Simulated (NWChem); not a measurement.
# AlH$_{3}$ (charge −1): single-point calculation (part 2 of 2)

AlH$_{3}$, charge −1, multiplicity 2; HF/STO-3G, UHF (NWChem 7.3.0). The geometry is that of the parent species in another charge or spin state. The geometry comes from this level: PBE0-D4/def2-TZVP.

Geometry of the input (Å):
```
Al 0.0137  -0.0148  -0.0051
H  0.6332  0.6709  1.2836
H  -1.3408  -0.8320  0.1051
H  0.7494  0.1157  -1.4039
```

Log, continued
```
 Vector    3  Occ=1.000000D+00  E=-2.506331D+00
              MO Center=  1.4D-02, -1.5D-02, -5.1D-03, r^2= 1.3D-01
   Bfn.  Coefficient  Atom+Function         Bfn.  Coefficient  Atom+Function
  ----- ------------  ---------------      ----- ------------  ---------------
     4      0.805996  1 Al py                 3     -0.501296  1 Al px
     5     -0.188182  1 Al pz

 Vector    4  Occ=1.000000D+00  E=-2.471162D+00
              MO Center=  1.5D-02, -1.4D-02, -5.5D-03, r^2= 1.4D-01
   Bfn.  Coefficient  Atom+Function         Bfn.  Coefficient  Atom+Function
  ----- ------------  ---------------      ----- ------------  ---------------
     3      0.807705  1 Al px                 4      0.516523  1 Al py

 Vector    5  Occ=1.000000D+00  E=-2.471162D+00
              MO Center=  1.3D-02, -1.5D-02, -4.7D-03, r^2= 1.4D-01
   Bfn.  Coefficient  Atom+Function         Bfn.  Coefficient  Atom+Function
  ----- ------------  ---------------      ----- ------------  ---------------
     5      0.940363  1 Al pz                 3     -0.150981  1 Al px

 Vector    6  Occ=1.000000D+00  E=-2.006595D-01
              MO Center=  1.4D-02, -1.5D-02, -5.0D-03, r^2= 2.2D+00
   Bfn.  Coefficient  Atom+Function         Bfn.  Coefficient  Atom+Function
  ----- ------------  ---------------      ----- ------------  ---------------
     6      0.598013  1 Al s                 10      0.310509  2 H  s
    11      0.310522  3 H  s                 12      0.310464  4 H  s
     2     -0.286264  1 Al s

 Vector    7  Occ=1.000000D+00  E=-1.876678D-02
              MO Center= -2.9D-01, -8.1D-02,  5.2D-01, r^2= 2.3D+00
   Bfn.  Coefficient  Atom+Function         Bfn.  Coefficient  Atom+Function
  ----- ------------  ---------------      ----- ------------  ---------------
    11     -0.568558  3 H  s                 10      0.553694  2 H  s
     7      0.252415  1 Al px                 8      0.190025  1 Al py

 Vector    8  Occ=1.000000D+00  E=-1.875016D-02
              MO Center=  3.2D-01,  5.1D-02, -5.3D-01, r^2= 2.3D+00
   Bfn.  Coefficient  Atom+Function         Bfn.  Coefficient  Atom+Function
  ----- ------------  ---------------      ----- ------------  ---------------
    12      0.647960  4 H  s                 10     -0.336830  2 H  s
    11     -0.311070  3 H  s                  9     -0.308694  1 Al pz
     5      0.176408  1 Al pz                 7      0.154804  1 Al px

 Vector    9  Occ=1.000000D+00  E= 2.784365D-01
              MO Center=  1.3D-02, -1.4D-02, -5.3D-03, r^2= 1.4D+00
   Bfn.  Coefficient  Atom+Function         Bfn.  Coefficient  Atom+Function
  ----- ------------  ---------------      ----- ------------  ---------------
     8      0.871568  1 Al py                 7     -0.542079  1 Al px
     4     -0.340564  1 Al py                 3      0.211817  1 Al px
     9     -0.203492  1 Al pz

 Vector   10  Occ=0.000000D+00  E= 7.426551D-01
              MO Center=  1.4D-02, -1.6D-02, -4.9D-03, r^2= 2.4D+00
   Bfn.  Coefficient  Atom+Function         Bfn.  Coefficient  Atom+Function
  ----- ------------  ---------------      ----- ------------  ---------------
     6      1.147463  1 Al s                 10     -0.621944  2 H  s
    11     -0.621913  3 H  s                 12     -0.621930  4 H  s
     2     -0.289578  1 Al s

 Vector   11  Occ=0.000000D+00  E= 1.020731D+00
              MO Center=  6.9D-02, -5.2D-03, -1.1D-01, r^2= 1.8D+00
   Bfn.  Coefficient  Atom+Function         Bfn.  Coefficient  Atom+Function
  ----- ------------  ---------------      ----- ------------  ---------------
     9      1.052850  1 Al pz                12      0.743782  4 H  s
     7     -0.554899  1 Al px                10     -0.371175  2 H  s
    11     -0.372696  3 H  s                  5     -0.359323  1 Al pz
     3      0.189379  1 Al px

 Vector   12  Occ=0.000000D+00  E= 1.020783D+00
              MO Center= -4.1D-02, -2.5D-02,  1.0D-01, r^2= 1.8D+00
   Bfn.  Coefficient  Atom+Function         Bfn.  Coefficient  Atom+Function
  ----- ------------  ---------------      ----- ------------  ---------------
     7      0.857685  1 Al px                 8      0.653374  1 Al py
    10     -0.644613  2 H  s                 11      0.643792  3 H  s
     9      0.513663  1 Al pz                 3     -0.292707  1 Al px
     4     -0.222981  1 Al py                 5     -0.175302  1 Al pz

                     UHF Final Beta Molecular Orbital Analysis
                     -----------------------------------------

 Vector    2  Occ=1.000000D+00  E=-4.223982D+00
              MO Center=  1.4D-02, -1.5D-02, -5.1D-03, r^2= 1.3D-01
   Bfn.  Coefficient  Atom+Function         Bfn.  Coefficient  Atom+Function
  ----- ------------  ---------------      ----- ------------  ---------------
     2      1.029142  1 Al s                  1     -0.329345  1 Al s

 Vector    3  Occ=1.000000D+00  E=-2.459029D+00
              MO Center=  1.5D-02, -1.4D-02, -5.7D-03, r^2= 1.3D-01
   Bfn.  Coefficient  Atom+Function         Bfn.  Coefficient  Atom+Function
  ----- ------------  ---------------      ----- ------------  ---------------
     3      0.787423  1 Al px                 4      0.527315  1 Al py
     5      0.160915  1 Al pz

 Vector    4  Occ=1.000000D+00  E=-2.459029D+00
              MO Center=  1.3D-02, -1.5D-02, -4.5D-03, r^2= 1.3D-01
   Bfn.  Coefficient  Atom+Function         Bfn.  Coefficient  Atom+Function
  ----- ------------  ---------------      ----- ------------  ---------------
     5      0.929059  1 Al pz                 3     -0.236582  1 Al px

 Vector    5  Occ=1.000000D+00  E=-2.433865D+00
              MO Center=  1.4D-02, -1.5D-02, -5.1D-03, r^2= 1.4D-01
   Bfn.  Coefficient  Atom+Function         Bfn.  Coefficient  Atom+Function
  ----- ------------  ---------------      ----- ------------  ---------------
     4      0.802951  1 Al py                 3     -0.499402  1 Al px
     5     -0.187471  1 Al pz

 Vector    6  Occ=1.000000D+00  E=-1.548729D-01
              MO Center=  1.4D-02, -1.5D-02, -4.9D-03, r^2= 2.4D+00
   Bfn.  Coefficient  Atom+Function         Bfn.  Coefficient  Atom+Function
  ----- ------------  ---------------      ----- ------------  ---------------
     6      0.448400  1 Al s                 10      0.386544  2 H  s
    11      0.386560  3 H  s                 12      0.386476  4 H  s
     2     -0.246784  1 Al s

 Vector    7  Occ=1.000000D+00  E=-3.611470D-02
              MO Center= -2.9D-01, -6.6D-02,  5.8D-01, r^2= 2.3D+00
   Bfn.  Coefficient  Atom+Function         Bfn.  Coefficient  Atom+Function
  ----- ------------  ---------------      ----- ------------  ---------------
    10      0.595174  2 H  s                 11     -0.592092  3 H  s
     7      0.203804  1 Al px                 8      0.155509  1 Al py

 Vector    8  Occ=1.000000D+00  E=-3.609990D-02
              MO Center=  3.1D-01,  3.6D-02, -5.9D-01, r^2= 2.3D+00
   Bfn.  Coefficient  Atom+Function         Bfn.  Coefficient  Atom+Function
  ----- ------------  ---------------      ----- ------------  ---------------
    12      0.685510  4 H  s                 11     -0.345362  3 H  s
    10     -0.340049  2 H  s                  9     -0.250319  1 Al pz
     5      0.154840  1 Al pz

 Vector    9  Occ=0.000000D+00  E= 7.585364D-01
              MO Center=  1.3D-02, -1.4D-02, -5.2D-03, r^2= 1.4D+00
   Bfn.  Coefficient  Atom+Function         Bfn.  Coefficient  Atom+Function
  ----- ------------  ---------------      ----- ------------  ---------------
     8      0.870850  1 Al py                 7     -0.541633  1 Al px
     4     -0.347682  1 Al py                 3      0.216244  1 Al px
     9     -0.203324  1 Al pz

 Vector   10  Occ=0.000000D+00  E= 8.008150D-01
              MO Center=  1.4D-02, -1.5D-02, -5.1D-03, r^2= 2.2D+00
   Bfn.  Coefficient  Atom+Function         Bfn.  Coefficient  Atom+Function
  ----- ------------  ---------------      ----- ------------  ---------------
     6      1.213815  1 Al s                 10     -0.577773  2 H  s
    11     -0.577741  3 H  s                 12     -0.577758  4 H  s
     2     -0.322845  1 Al s

 Vector   11  Occ=0.000000D+00  E= 1.047172D+00
              MO Center=  5.0D-02, -8.2D-03, -7.5D-02, r^2= 1.8D+00
   Bfn.  Coefficient  Atom+Function         Bfn.  Coefficient  Atom+Function
  ----- ------------  ---------------      ----- ------------  ---------------
     9      1.068776  1 Al pz                12      0.709494  4 H  s
     7     -0.559955  1 Al px                 5     -0.367403  1 Al pz
    10     -0.355862  2 H  s                 11     -0.353727  3 H  s
     3      0.192490  1 Al px

 Vector   12  Occ=0.000000D+00  E= 1.047223D+00
              MO Center= -2.3D-02, -2.2D-02,  6.4D-02, r^2= 1.8D+00
   Bfn.  Coefficient  Atom+Function         Bfn.  Coefficient  Atom+Function
  ----- ------------  ---------------      ----- ------------  ---------------
     7      0.871061  1 Al px                 8      0.662607  1 Al py
    10     -0.613867  2 H  s                 11      0.615160  3 H  s
     9      0.517576  1 Al pz                 3     -0.299428  1 Al px
     4     -0.227772  1 Al py                 5     -0.177918  1 Al pz

 center of mass
 --------------
 x =   0.02593368 y =  -0.02803142 z =  -0.00963126

 moments of inertia (a.u.)
 ------------------
          17.219682565107          -5.858095870005           1.367671269417
          -5.858095870005          22.994918489479          -2.199219670719
           1.367671269417          -2.199219670719          14.089164024183

  Mulliken analysis of the total density
  --------------------------------------

    Atom       Charge   Shell Charges
 -----------   ------   -------------------------------------------------------
    1 Al  13    12.79   2.00  1.98  5.83  0.90  2.08
    2 H    1     1.40   1.40
    3 H    1     1.40   1.40
    4 H    1     1.40   1.40

  Mulliken analysis of the alpha density
  --------------------------------------

    Atom       Charge   Shell Charges
 -----------   ------   -------------------------------------------------------
    1 Al  13     7.03   1.00  0.99  2.94  0.52  1.57
    2 H    1     0.66   0.66
    3 H    1     0.66   0.66
    4 H    1     0.66   0.66

   Mulliken analysis of the beta density
   -------------------------------------

    Atom       Charge   Shell Charges
 -----------   ------   -------------------------------------------------------
    1 Al  13     5.76   1.00  0.99  2.89  0.37  0.51
    2 H    1     0.75   0.75
    3 H    1     0.75   0.75
    4 H    1     0.75   0.75

   Mulliken analysis of the spin density
   -------------------------------------

    Atom       Charge   Shell Charges
 -----------   ------   -------------------------------------------------------
    1 Al  13     1.26   0.00  0.00  0.04  0.15  1.06
    2 H    1    -0.09  -0.09
    3 H    1    -0.09  -0.09
    4 H    1    -0.09  -0.09

       Multipole analysis of the density wrt the origin
       ------------------------------------------------

     L   x y z        total         alpha         beta         nuclear
     -   - - -        -----         -----         ----         -------
     0   0 0 0     -1.000000     -9.000000     -8.000000     16.000000

     1   1 0 0     -0.025805     -0.233057     -0.208299      0.415551
     1   0 1 0      0.027693      0.251624      0.225446     -0.449377
     1   0 0 1      0.009848      0.086947      0.076914     -0.154013

     2   2 0 0    -12.663473    -11.755082    -10.774267      9.865877
     2   1 1 0     -1.829771     -3.143932     -4.486780      5.800941
     2   1 0 1      0.427649      0.737789      1.050912     -1.361052
     2   0 2 0    -10.858966     -8.650193     -6.346082      4.137309
     2   0 1 1     -0.687466     -1.185166     -1.688770      2.186470
     2   0 0 2    -13.641186    -13.433522    -13.170443     12.962779

 Task  times  cpu:        0.4s     wall:        0.4s
 Total times  cpu:        0.4s     wall:        0.4s
```

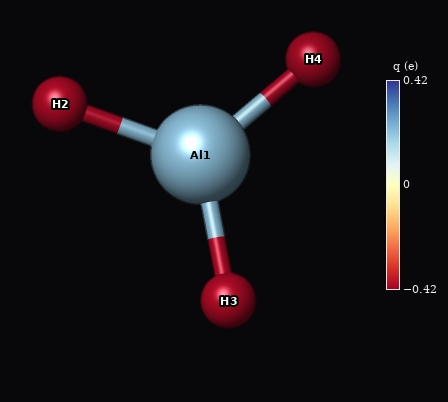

Figure 1. Mulliken charges, as the colour of each atom (ball-and-stick view, seen at a tilt; atoms are numbered from 1 in the order of the input; Mulliken charges depend strongly on the basis). By element: Al +0.21 and H −0.40 e.

The NWChem run behind this (4 atoms in its input) took 0.95 s (wall time) on one thread of Intel Xeon 6975P-C (Granite Rapids). Command: `nwchem struct.nw > struct.out`. The host was shared, so the time is rough.
